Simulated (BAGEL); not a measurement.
**GeHBrO (SMILES [OH][Ge][Br]) at B3LYP/6-31G(d) (density fitting with qzvpp-jkfit, spherical functions)**

What is the energy change on altering one bond length of GeHBrO at B3LYP/6-31G* (density fitting with qzvpp-jkfit, spherical functions)? 

Program for the calculation: BAGEL 1.2.2.

5 further runs of the same task are left out: 2 that didn't finish, 3 set aside as unsound or not needed.

### 1 The system as given

The species is GeHBrO (4 atoms), meant as a singlet with charge 0. As SMILES, `[OH][Ge][Br]`. The shape is that of a PBE0-D4/def2-TZVP optimisation.

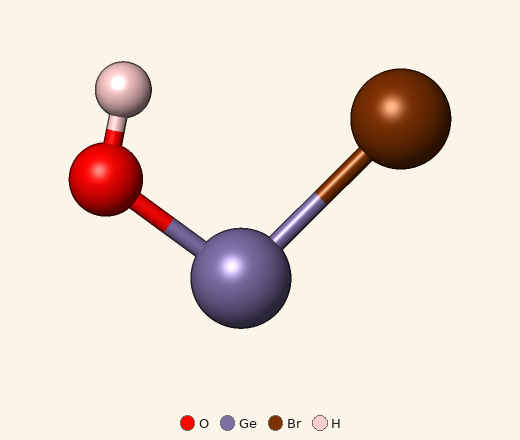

The structure, seen from a chosen angle (oxygen red, germanium purple, bromine brown, hydrogen pink).

### 2 The energy at B3LYP/6-31G(d) (density fitting with qzvpp-jkfit, spherical functions)

Input file calc.json:

```json
{ "bagel" : [

{
  "title" : "molecule",
  "basis" : "6-31gs.json",
  "df_basis" : "qzvpp-jkfit",
  "angstrom" : true,
  "geometry" : [
    { "atom" : "O", "xyz" : [      -0.884800,       0.569300,      -0.516300 ] },
    { "atom" : "Ge", "xyz" : [      -0.674200,      -0.628600,       0.771400 ] },
    { "atom" : "Br", "xyz" : [       1.688500,      -0.856600,       0.675300 ] },
    { "atom" : "H", "xyz" : [      -0.074000,       0.855700,      -0.950600 ] }
  ]
},

{
  "title" : "ks",
  "xc_func" : "b3lyp"
},

{
  "title" : "print",
  "file" : "orbitals.molden",
  "orbitals" : true
}

]}
```

The basis set 6-31G* is read from a file made from the Basis Set Exchange's data (not shown).

Started as:

```console
BAGEL_NUM_THREADS=1 BAGEL calc.json > calc.out
```

Log:

```text
* using 1 threads per process

  ===============================================================
  ===============================================================

  *** Geometry ***

  { "atom" : "O", "xyz" : [     -1.672030,      1.075821,     -0.975666 ] },
  { "atom" : "Ge", "xyz" : [     -1.274053,     -1.187882,      1.457735 ] },
  { "atom" : "Br", "xyz" : [      3.190803,     -1.618739,      1.276132 ] },
  { "atom" : "H", "xyz" : [     -0.139840,      1.617039,     -1.796374 ] },

  Number of auxiliary basis functions:      627

  Since a DF basis is specified, we compute 2- and 3-index integrals:
    o Being stored without compression. Storage requirement is 0.032 GB

  Number of basis functions:       80
  Number of electrons      :       76

    * METHOD: MOLECULE                             0.35

  *** Kohn-Sham DFT ***

    * Removing 5992 points whose weight is below 1.00e-10
    * Grid points: 53632

  === Nuclear Repulsion ===
   390.5268563829

       - DIIS with orbital gradients will be used.

  === KS iteration (b3lyp / 6-31gs.json) ===
      0      -4599.75607992          0.16220070           0.28
      1      -4231.68905566          0.40082814           0.26
      2      -4531.67563016          0.19251686           0.26
      3      -4554.98966363          0.21592811           0.27
      4      -4721.75075169          0.11446034           0.27
      5      -4712.06253507          0.13753302           0.26
      6      -4717.45146726          0.14464385           0.26
      7      -4714.25669038          0.14369176           0.26
      8      -4710.41549741          0.13121342           0.26
      9      -4726.39349599          0.01623508           0.26
     10      -4726.42248996          0.01667703           0.26
     11      -4726.52723920          0.00276759           0.26
     12      -4726.53022984          0.00080654           0.26
     13      -4726.53060470          0.00024397           0.26
     14      -4726.53063984          0.00004141           0.26
     15      -4726.53064076          0.00000732           0.26
     16      -4726.53064078          0.00000352           0.26
     17      -4726.53064079          0.00000068           0.26
     18      -4726.53064079          0.00000020           0.26
     19      -4726.53064079          0.00000013           0.26
     20      -4726.53064079          0.00000005           0.26
     21      -4726.53064079          0.00000002           0.27
     22      -4726.53064079          0.00000000           0.27
    * SCF iteration converged.

    * Permanent dipole moment:
           (    0.350825,    -0.096035,     0.054129) a.u.

    * METHOD: KS                                   6.25

    * METHOD: PRINT                                0.01

  ===============================================================
```

It took 6.9 s on 1 thread of Intel Xeon 6975P-C (Granite Rapids), shared host; peak memory 0.29 GiB.

### 3 The distorted shape

Input file job.json:

```json
{ "bagel" : [

{
  "title" : "molecule",
  "basis" : "6-31gs.json",
  "df_basis" : "qzvpp-jkfit",
  "angstrom" : true,
  "geometry" : [
    { "atom" : "O", "xyz" : [   -2.774944,    0.751698,   -0.439421 ] },
    { "atom" : "Ge", "xyz" : [   -2.564344,   -0.446202,    0.848279 ] },
    { "atom" : "Br", "xyz" : [    1.688500,   -0.856600,    0.675300 ] },
    { "atom" : "H", "xyz" : [   -1.964144,    1.038098,   -0.873721 ] }
  ]
},
{
  "title" : "ks",
  "xc_func" : "b3lyp"
},
{
  "title" : "print",
  "file" : "orbitals.molden",
  "orbitals" : true
}

]}
```

The basis set 6-31G* is read from a file made from the Basis Set Exchange's data (not shown).

Started as:

```console
BAGEL_NUM_THREADS=1 BAGEL job.json > job.out
```

Log:

```text
* using 1 threads per process

  ===============================================================
  ===============================================================

  *** Geometry ***

  { "atom" : "O", "xyz" : [     -5.243884,      1.420503,     -0.830385 ] },
  { "atom" : "Ge", "xyz" : [     -4.845908,     -0.843200,      1.603015 ] },
  { "atom" : "Br", "xyz" : [      3.190803,     -1.618739,      1.276132 ] },
  { "atom" : "H", "xyz" : [     -3.711694,      1.961721,     -1.651093 ] },

  Number of auxiliary basis functions:      627

  Since a DF basis is specified, we compute 2- and 3-index integrals:
    o Being stored without compression. Storage requirement is 0.032 GB

  Number of basis functions:       80
  Number of electrons      :       76

    * METHOD: MOLECULE                             0.31

  *** Kohn-Sham DFT ***

    * Removing 4822 points whose weight is below 1.00e-10
    * Grid points: 54802

  === Nuclear Repulsion ===
   261.2945162060

       - DIIS with orbital gradients will be used.

  === KS iteration (b3lyp / 6-31gs.json) ===
      0      -4597.99469990          0.15575838           0.30
      1      -4214.30823844          0.47984292           0.28
      2      -4519.58273466          0.18861043           0.28
      3      -4323.50464113          0.24667226           0.27
      4      -4713.23062331          0.12614939           0.28
      5      -4716.27116362          0.13005579           0.27
      6      -4725.92247032          0.04183865           0.28
      7      -4717.27779355          0.06224972           0.27
      8      -4726.09085961          0.01989400           0.27
      9      -4726.34226719          0.00713107           0.27
     10      -4726.42159775          0.00345536           0.28
     11      -4725.74802339          0.02873093           0.28
     12      -4726.06463904          0.02020100           0.27
     13      -4726.33492184          0.00901390           0.28
     14      -4726.34048783          0.00869915           0.28
     15      -4726.39934883          0.00553506           0.28
     16      -4726.41385718          0.00297274           0.28
     17      -4726.41788444          0.00279970           0.28
     18      -4726.42620126          0.00118174           0.27
     19      -4726.42812091          0.00034387           0.28
     20      -4726.42824261          0.00017923           0.28
     21      -4726.42828374          0.00005993           0.27
     22      -4726.42828874          0.00002314           0.28
     23      -4726.42828926          0.00000206           0.27
     24      -4726.42828930          0.00000099           0.28
     25      -4726.42828930          0.00000074           0.27
     26      -4726.42828930          0.00000030           0.27
     27      -4726.42828930          0.00000053           0.27
     28      -4726.42828930          0.00000031           0.27
     29      -4726.42828930          0.00000013           0.27
     30      -4726.42828930          0.00000002           0.28
     31      -4726.42828930          0.00000001           0.27
     32      -4726.42828930          0.00000001           0.28
    * SCF iteration converged.

    * Permanent dipole moment:
           (    3.580368,    -0.519602,     0.045978) a.u.

    * METHOD: KS                                   9.31

    * METHOD: PRINT                                0.01

  ===============================================================
```

Run time: 9.9 s. Hardware: 1 thread of Intel Xeon 6975P-C (Granite Rapids), shared host; peak memory 0.3 GiB.

### 4 What came out

At B3LYP/6-31G* (density fitting with qzvpp-jkfit, spherical functions):

```
                                                           quantity           value
                                          first shape: total energy  -4726.53064 Eh
                                         first shape: dipole moment          0.93 D
                                           first shape: HOMO energy        -7.65 eV
                                           first shape: LUMO energy        -2.61 eV
                                         first shape: HOMO–LUMO gap         5.04 eV
                                      distorted shape: total energy  -4726.42829 Eh
                                     distorted shape: dipole moment          9.20 D
                                       distorted shape: HOMO energy        -5.86 eV
                                       distorted shape: LUMO energy        -4.53 eV
                                     distorted shape: HOMO–LUMO gap         1.33 eV
energy change with the Ge2–Br3 bond stretched from 2.376 to 4.276 Å        2.785 eV
```

One bond (distorted shape) is far stretched, which a spin-restricted single reference describes badly; a broken-symmetry solution may lie lower. With the Ge2–Br3 bond stretched from 2.376 to 4.276 Å the energy rises by 2.79 eV (269 kJ/mol). The first shape isn't relaxed at this level, so the change isn't measured from a minimum. A restricted reference can't describe the breaking bond well at this length.
